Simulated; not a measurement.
# How the valence spectrum of MXene Hf₃N₂ changes with photon energy

MXene Hf₃N₂; a = 3.160 Å in the plane. A PBE calculation by the program (a plane-wave cutoff of 420 eV and 12 × 12 × 1 k-points). Each shell's density of states is weighted with its atomic cross section and its angular factor (linearly polarised light, analyser at 0°) and broadened (Gaussian of 0.3 eV, Lorentzian of 0.05 eV growing by 0.03 eV per eV of depth). Atoms further below the surface count less.

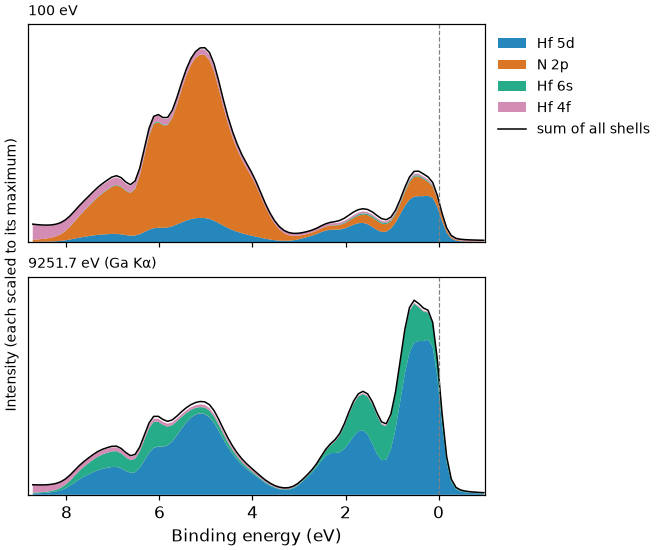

At 100 eV the plotted intensity is mainly N 2p (68 %) with Hf 5d (21 %). At 9251.7 eV the plotted intensity is mainly Hf 5d (71 %) with Hf 6s (22 %). The share of Hf 5d grows the most on going to the higher photon energy. Between 100 and 9251.7 eV the cross section per electron falls by a factor of 8.1 × 10⁶ for N 2p and of 5700 for Hf 5d. Other strong lines lie outside the plot: Hf 4f at 12.2 eV and N 2s at 15.4 eV. Measured levels of such inner shells lie deeper. Spin–orbit coupling, left out here, splits the Hf 4f line. With the lifetime broadening chosen here, their tails reach into the plot and count in the shares.

Kohn–Sham levels stand in for ionisation energies here, which is an approximation. Spin–orbit coupling is left out; it splits the Hf 4f level in two, over 1 eV apart. PBE also puts this level too high.

Cost of the run (SCF, states at listed k-points, fields at the nuclei and DOS, PBE, Hf3N2, 5 atoms, k-mesh 12×12×1, cutoff 420 eV): 9 s of wall time on 8 threads of Arm Neoverse N1, shared host.
